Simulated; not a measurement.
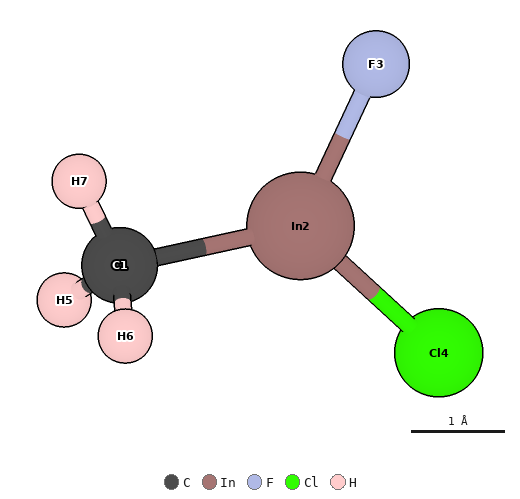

*The input geometry (ball-and-stick view, seen at a tilt; atoms are numbered from 1 in the order of the input). Sticks mark near contacts.*

## Geometry relaxation of CH₃ClFIn (charge −1) (part 1 of 2)

CH₃ClFIn, charge −1, multiplicity 2, computed with B3LYP/def2-SVP, UKS, core potentials def2-SVP.

The geometry comes from this level: PBE0-D4/def2-TZVP. Figures and captions count atoms from 1; the log counts them from 0 in places.

**What the program printed**
```
The last accepted step is kept in runs//last_step.txt (removed where the run ends without a failure and the disk answers)
Functional definition: B3LYP
  name "B3LYP"
  parameter a0 = 0.2
  parameter ax = 0.72
  parameter ac = 0.81
  exchange = (1 - a0 - ax)*slater_x + ax*b88_x + a0*exact_x
  correlation = (1 - ac)*vwn_rpa_c + ac*lyp_c
1002 factors; integrals over basis functions are off by at most 2.4e-4 eV
mean field evaluation 1: about -21491.9061 eV, gradient 2.9e1 eV
mean field evaluation 2: about -21483.3516 eV, gradient 4.4e1 eV
mean field evaluation 4: about -21496.1185 eV, gradient 4.9e0 eV
mean field evaluation 8: about -21496.2401 eV, gradient 9.9e-2 eV
mean field evaluation 16: about -21496.2402 eV, gradient 4.0e-4 eV
mean field evaluation 32: about -21495.9779 eV, gradient 3.9e0 eV
mean field -21496.24017248 eV, -789.9722556637 hartree, gradient 2.1e-5 eV, S^2 0.752285; 3 other end points of the search recorded, 0 dependent functions left out
the calculation of the forces begins
reference -21496.24044363 eV, -789.9722656284 hartree; 29, 28 occupied and 58, 59 virtual orbitals, 1002 factors
relax step   1: F+E_penalty+E_count = -21496.24017248 eV  Δ(F+E_penalty+E_count) = +0.000e0 eV  max|allowed force component| = 2.477e0 eV/Å  Δτ_max = 0.0000 Å  (100 SCF iters, accepted)
these checks for a lower state are left out or cut short: starts, cluster_reference, orbital_swaps, neighbouring_geometries, increment
1002 factors; integrals over basis functions are off by at most 2.7e-4 eV
mean field -21496.95497868 eV, -789.9985243071 hartree, gradient 4.7e-5 eV, S^2 0.753464; 1 other end points of the search recorded, 0 dependent functions left out
[... from here on the field's lines of each further geometry are left out, up to the last ...]
relax step   2: F+E_penalty+E_count = -21496.95497868 eV  Δ(F+E_penalty+E_count) = -7.148e-1 eV  max|allowed force component| = 8.973e-1 eV/Å  Δτ_max = 0.1949 Å  (54 SCF iters, accepted)
relax step   3: F+E_penalty+E_count = -21497.18492660 eV  Δ(F+E_penalty+E_count) = -2.299e-1 eV  max|allowed force component| = 2.208e-1 eV/Å  Δτ_max = 0.1968 Å  (35 SCF iters, accepted)
relax step   4: F+E_penalty+E_count = -21497.28767183 eV  Δ(F+E_penalty+E_count) = -1.027e-1 eV  max|allowed force component| = 5.740e-1 eV/Å  Δτ_max = 0.1882 Å  (39 SCF iters, accepted)
relax step   5: F+E_penalty+E_count = -21497.43760759 eV  Δ(F+E_penalty+E_count) = -1.499e-1 eV  max|allowed force component| = 9.099e-1 eV/Å  Δτ_max = 0.1973 Å  (34 SCF iters, accepted)
relax step   6: F+E_penalty+E_count = -21497.63664413 eV  Δ(F+E_penalty+E_count) = -1.990e-1 eV  max|allowed force component| = 9.662e-1 eV/Å  Δτ_max = 0.1978 Å  (33 SCF iters, accepted)
relax step   7: F+E_penalty+E_count = -21497.79817628 eV  Δ(F+E_penalty+E_count) = -1.615e-1 eV  max|allowed force component| = 6.630e-1 eV/Å  Δτ_max = 0.1948 Å  (33 SCF iters, accepted)
relax step   8: F+E_penalty+E_count = -21497.85963598 eV  Δ(F+E_penalty+E_count) = -6.146e-2 eV  max|allowed force component| = 5.162e-1 eV/Å  Δτ_max = 0.1959 Å  (31 SCF iters, accepted)
relax step   9: F+E_penalty+E_count = -21497.87881334 eV  Δ(F+E_penalty+E_count) = -1.918e-2 eV  max|allowed force component| = 2.279e-1 eV/Å  Δτ_max = 0.0584 Å  (34 SCF iters, accepted)
relax step  10: F+E_penalty+E_count = -21497.88144023 eV  Δ(F+E_penalty+E_count) = -2.627e-3 eV  max|allowed force component| = 3.521e-2 eV/Å  Δτ_max = 0.0374 Å  (34 SCF iters, accepted)
relax step  11: F+E_penalty+E_count = -21497.88190887 eV  Δ(F+E_penalty+E_count) = -4.686e-4 eV  max|allowed force component| = 1.345e-2 eV/Å  Δτ_max = 0.0140 Å  (27 SCF iters, accepted)
relax step  12: F+E_penalty+E_count = -21497.88195408 eV  Δ(F+E_penalty+E_count) = -4.520e-5 eV  max|allowed force component| = 4.083e-3 eV/Å  Δτ_max = 0.0041 Å  (25 SCF iters, accepted)
relax step  13: F+E_penalty+E_count = -21497.88201566 eV  Δ(F+E_penalty+E_count) = -6.158e-5 eV  max|allowed force component| = 9.822e-3 eV/Å  Δτ_max = 0.0116 Å  (27 SCF iters, accepted)
relax step  14: F+E_penalty+E_count = -21497.88211637 eV  Δ(F+E_penalty+E_count) = -1.007e-4 eV  max|allowed force component| = 3.242e-2 eV/Å  Δτ_max = 0.0296 Å  (33 SCF iters, accepted)
relax step  15: F+E_penalty+E_count = -21497.88221413 eV  Δ(F+E_penalty+E_count) = -9.776e-5 eV  max|allowed force component| = 3.427e-2 eV/Å  Δτ_max = 0.0151 Å  (27 SCF iters, accepted)
relax step  16: F+E_penalty+E_count = -21497.88238360 eV  Δ(F+E_penalty+E_count) = -1.695e-4 eV  max|allowed force component| = 6.072e-2 eV/Å  Δτ_max = 0.0455 Å  (33 SCF iters, accepted)
relax step  17: F+E_penalty+E_count = -21497.88259839 eV  Δ(F+E_penalty+E_count) = -2.148e-4 eV  max|allowed force component| = 4.218e-2 eV/Å  Δτ_max = 0.0119 Å  (27 SCF iters, accepted)
relax step  18: F+E_penalty+E_count = -21497.88286660 eV  Δ(F+E_penalty+E_count) = -2.682e-4 eV  max|allowed force component| = 4.512e-2 eV/Å  Δτ_max = 0.0576 Å  (31 SCF iters, accepted)
relax step  19: F+E_penalty+E_count = -21497.88312798 eV  Δ(F+E_penalty+E_count) = -2.614e-4 eV  max|allowed force component| = 9.064e-2 eV/Å  Δτ_max = 0.0749 Å  (34 SCF iters, accepted)
relax step  20: F+E_penalty+E_count = -21497.88350784 eV  Δ(F+E_penalty+E_count) = -3.799e-4 eV  max|allowed force component| = 5.407e-2 eV/Å  Δτ_max = 0.0187 Å  (27 SCF iters, accepted)
relax step  21: F+E_penalty+E_count = -21497.88387178 eV  Δ(F+E_penalty+E_count) = -3.639e-4 eV  max|allowed force component| = 1.518e-2 eV/Å  Δτ_max = 0.0201 Å  (34 SCF iters, accepted)
relax step  22: F+E_penalty+E_count = -21497.88405869 eV  Δ(F+E_penalty+E_count) = -1.869e-4 eV  max|allowed force component| = 3.416e-2 eV/Å  Δτ_max = 0.0388 Å  (33 SCF iters, accepted)
relax step  23: F+E_penalty+E_count = -21497.88419883 eV  Δ(F+E_penalty+E_count) = -1.401e-4 eV  max|allowed force component| = 3.410e-2 eV/Å  Δτ_max = 0.0209 Å  (34 SCF iters, accepted)
relax step  24: F+E_penalty+E_count = -21497.88442607 eV  Δ(F+E_penalty+E_count) = -2.272e-4 eV  max|allowed force component| = 2.945e-2 eV/Å  Δτ_max = 0.0377 Å  (33 SCF iters, accepted)
relax step  25: F+E_penalty+E_count = -21497.88454903 eV  Δ(F+E_penalty+E_count) = -1.230e-4 eV  max|allowed force component| = 2.729e-2 eV/Å  Δτ_max = 0.0272 Å  (34 SCF iters, accepted)
relax step  26: F+E_penalty+E_count = -21497.88466751 eV  Δ(F+E_penalty+E_count) = -1.185e-4 eV  max|allowed force component| = 2.122e-2 eV/Å  Δτ_max = 0.0269 Å  (34 SCF iters, accepted)
relax step  27: F+E_penalty+E_count = -21497.88458216 eV  Δ(F+E_penalty+E_count) = +8.535e-5 eV  max|allowed force component| = 4.618e-2 eV/Å  Δτ_max = 0.0416 Å  (33 SCF iters, rejected (line search))
relax step  28: F+E_penalty+E_count = -21497.88321031 eV  Δ(F+E_penalty+E_count) = +1.457e-3 eV  max|allowed force component| = 1.500e-1 eV/Å  Δτ_max = 0.0203 Å  (34 SCF iters, rejected (line search))
relax step  29: F+E_penalty+E_count = -21497.88473294 eV  Δ(F+E_penalty+E_count) = -6.543e-5 eV  max|allowed force component| = 2.301e-3 eV/Å  Δτ_max = 0.0072 Å  (27 SCF iters, accepted)
the calculation of the forces begins
reference -21497.88502619 eV, -790.0327029226 hartree; 29, 28 occupied and 58, 59 virtual orbitals, 1002 factors
relax step  30: F+E_penalty+E_count = -21497.88477413 eV  Δ(F+E_penalty+E_count) = -4.119e-5 eV  max|allowed force component| = 8.169e-3 eV/Å  Δτ_max = 0.0259 Å  (34 SCF iters, accepted)
1002 factors; integrals over basis functions are off by at most 3.3e-4 eV
mean field evaluation 256: about -21497.8848 eV, gradient 7.2e-3 eV
```

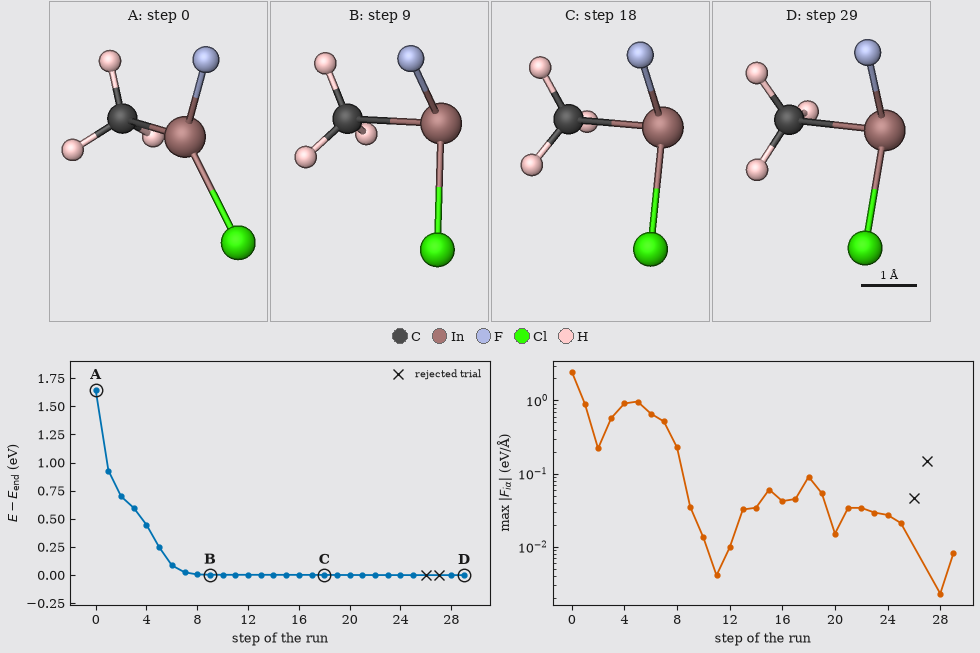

*Frames of the relaxation (ball-and-stick view, seen at a tilt) above the curves, on which the letters mark them (the first geometry is step 0 here and step 1 in the log).*

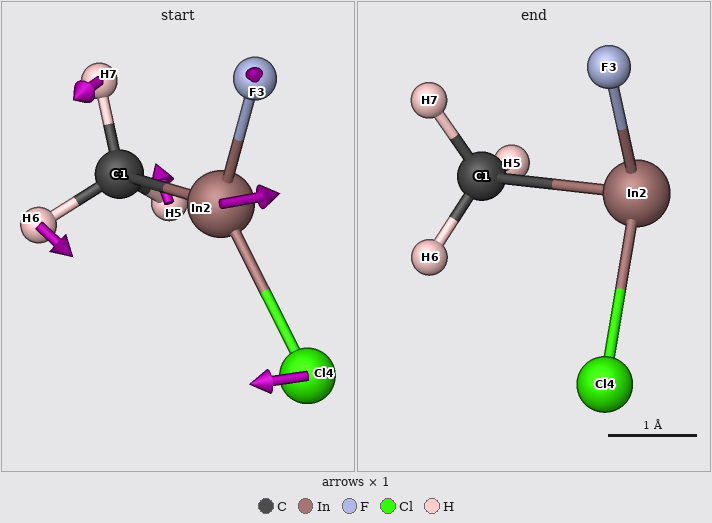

*Before (left) and after (right) the relaxation, at one scale (ball-and-stick view, seen at a tilt). The pink arrows give the displacements, at true length.*

The energy falls by 1.645 eV in 29 geometry steps. The largest force component goes from 2.5 to 0.0082 eV/Å. The line search rejected the trial steps at points 26, 27 (counted from 0) and went back. The largest move after the best rigid fit is that of In2, 0.75 Å. Largest moves by element: In 0.75 Å, Cl 0.70 Å, H 0.55 Å, F 0.21 Å, C 0.08 Å. Distances before and after: In2–Cl4 2.316 → 2.538 Å, C1–In2 2.122 → 2.280 Å, In2–F3 1.947 → 2.043 Å, C1–H5 1.089 → 1.101 Å. Among the angles that change: C1–In2–Cl4 129.4° → 106.0°, C1–In2–F3 121.8° → 104.8°, F3–In2–Cl4 108.8° → 103.7°. (Atoms are counted from 1 in the order of the input.)

```
mean field -21497.88477413 eV, -790.0326936594 hartree, gradient 9.6e-6 eV, S^2 0.753151; 1 other end points of the search recorded, 0 dependent functions left out
the calculation of the forces begins
reference -21497.88502619 eV, -790.0327029226 hartree; 29, 28 occupied and 58, 59 virtual orbitals, 1002 factors
Total energy: -21497.88502619 eV, -790.0327029226 hartree
Atom 0 at    -0.412770     0.920854     0.346309 Å, force    -0.002142     0.007679     0.003254 eV/Å
Atom 1 at     0.395190    -0.646417    -1.099619 Å, force     0.002167    -0.004526     0.008169 eV/Å
Atom 2 at     2.342302    -0.916223    -0.544544 Å, force     0.000636     0.002440    -0.003254 eV/Å
Atom 3 at    -0.723532    -2.831779    -0.456332 Å, force    -0.001685     0.000445    -0.002142 eV/Å
Atom 4 at    -0.837089     1.783947    -0.190513 Å, force     0.002150    -0.004443     0.004183 eV/Å
Atom 5 at    -1.189837     0.441267     0.962340 Å, force     0.003286     0.001784    -0.004798 eV/Å
Atom 6 at     0.425636     1.248552     0.982259 Å, force    -0.004412    -0.003378    -0.005413 eV/Å
Dipole moment:    -0.250714     0.513897    -0.172356 e Å
```

**Trajectory as extended XYZ (Å, eV, eV/Å), 30 frames, from step=1 to step=30**
```
7
Properties=species:S:1:pos:R:3:forces:R:3 step=1 energy=-21496.24017
C    -0.3908    0.9514    0.4273   -0.5754   1.3356   0.6105
In    0.3910   -0.8461   -0.3843    0.1567   0.5658   0.2158
F     2.3060   -1.1255   -0.6005    2.3296  -0.1940  -0.1934
Cl   -0.7284   -2.7287   -1.1355   -1.6037  -2.4774  -0.9762
H    -1.1129    1.3730   -0.2708   -0.3902   0.3252  -0.3412
H    -0.8913    0.7257    1.3685   -0.2743  -0.0340   0.5490
H     0.4263    1.6504    0.5952    0.3573   0.4789   0.1355
7
Properties=species:S:1:pos:R:3:forces:R:3 step=2 energy=-21496.95498
C    -0.4109    1.0085    0.4530   -0.2414   0.6087   0.2985
In    0.4365   -0.8832   -0.4046    0.0892  -0.2400  -0.1573
F     2.4314   -1.1257   -0.6060    0.8973   0.0450  -0.0095
Cl   -0.8294   -2.8838   -1.1963   -0.6192  -0.8418  -0.3163
H    -1.1362    1.4178   -0.2650   -0.0980   0.1316  -0.0432
H    -0.9113    0.7595    1.4005   -0.0769   0.0662   0.1447
H     0.4198    1.7070    0.6183    0.0490   0.2304   0.0830
7
Properties=species:S:1:pos:R:3:forces:R:3 step=3 energy=-21497.18493
C    -0.4052    1.0445    0.4710   -0.0135   0.0436   0.0809
In    0.4737   -0.9673   -0.4628    0.1964   0.0875  -0.1616
F     2.5459   -1.0580   -0.5771   -0.0238   0.0476   0.0843
Cl   -0.9662   -3.0183   -1.2405   -0.1609  -0.2208  -0.0284
H    -1.1353    1.4388   -0.2567    0.0184   0.0098   0.0341
H    -0.9151    0.7856    1.4153    0.0010   0.0434  -0.0083
H     0.4021    1.7747    0.6506   -0.0175  -0.0112  -0.0010
7
Properties=species:S:1:pos:R:3:forces:R:3 step=4 energy=-21497.28767
C    -0.3963    1.0231    0.4711    0.0586  -0.3142   0.0083
In    0.4825   -0.9578   -0.6435    0.2629   0.4733  -0.4150
F     2.5849   -0.9262   -0.4486   -0.5740  -0.1441   0.1646
Cl   -1.0832   -3.0982   -1.2096    0.1796   0.1331   0.2680
H    -1.1300    1.4530   -0.2338    0.0742  -0.0530   0.0386
H    -0.8954    0.7786    1.4256    0.0370   0.0008  -0.0372
H     0.4375    1.7277    0.6387   -0.0384  -0.0958  -0.0272
7
Properties=species:S:1:pos:R:3:forces:R:3 step=5 energy=-21497.43761
C    -0.3891    0.9933    0.4716    0.0372  -0.3277  -0.2529
In    0.4763   -0.8715   -0.8209    0.3561   0.3156   0.0126
F     2.5530   -0.9128   -0.3585   -0.9099  -0.1917  -0.0336
Cl   -1.0863   -3.0985   -1.1367    0.4122   0.4304   0.2816
H    -1.1227    1.4434   -0.2207    0.0614   0.0079   0.0825
H    -0.8842    0.7583    1.4298    0.0680  -0.1290  -0.0536
H     0.4530    1.6881    0.6352   -0.0249  -0.1054  -0.0366
7
Properties=species:S:1:pos:R:3:forces:R:3 step=6 energy=-21497.63664
C    -0.3872    0.9568    0.4353   -0.0805  -0.0783  -0.3337
In    0.4586   -0.7436   -0.9708    0.4120  -0.2004   0.4507
F     2.4560   -0.9533   -0.2747   -0.9662  -0.0737  -0.2753
Cl   -1.0101   -3.0294   -1.0180    0.4638   0.6009   0.1420
H    -1.1360    1.4816   -0.1894    0.1017  -0.0293   0.1487
H    -0.8503    0.6625    1.3938    0.0779  -0.1821  -0.1190
H     0.4689    1.6256    0.6237   -0.0086  -0.0372  -0.0134
7
Properties=species:S:1:pos:R:3:forces:R:3 step=7 energy=-21497.79818
C    -0.3815    0.9399    0.3741   -0.4466   0.2279   0.0983
In    0.4459   -0.6497   -1.0445    0.3891  -0.5326   0.3277
F     2.3417   -1.0177   -0.2291   -0.6630   0.0560  -0.2921
Cl   -0.9106   -2.9194   -0.8917    0.3087   0.5140   0.0232
H    -1.1600    1.5470   -0.1512    0.3044  -0.3108   0.2815
H    -0.8034    0.5035    1.3109    0.1354   0.0983  -0.4289
H     0.4678    1.5966    0.6314   -0.0279  -0.0528  -0.0097
7
Properties=species:S:1:pos:R:3:forces:R:3 step=8 energy=-21497.85964
C    -0.3804    0.9216    0.3393   -0.3776   0.2495   0.3833
In    0.4859   -0.6111   -1.0854    0.1370  -0.3459   0.1593
F     2.3139   -1.0574   -0.2451   -0.2318   0.0446  -0.1471
Cl   -0.8876   -2.7700   -0.7671    0.1379   0.2184  -0.0419
H    -1.1689    1.5460   -0.1450    0.2696  -0.3144   0.2107
H    -0.8045    0.3862    1.2288    0.1754   0.2714  -0.5162
H     0.4414    1.5850    0.6743   -0.1104  -0.1235  -0.0481
```

Run time: the run behind this (7 atoms in its input) took 6 min of wall time on one thread of Arm Neoverse N1. Command: `dft run molecule.yaml --threads 1 --pin off --max-ram 3480MiB --events-out events.jsonl --progress --plain --runs-dir runs`. The host was shared, and the program was a development build.
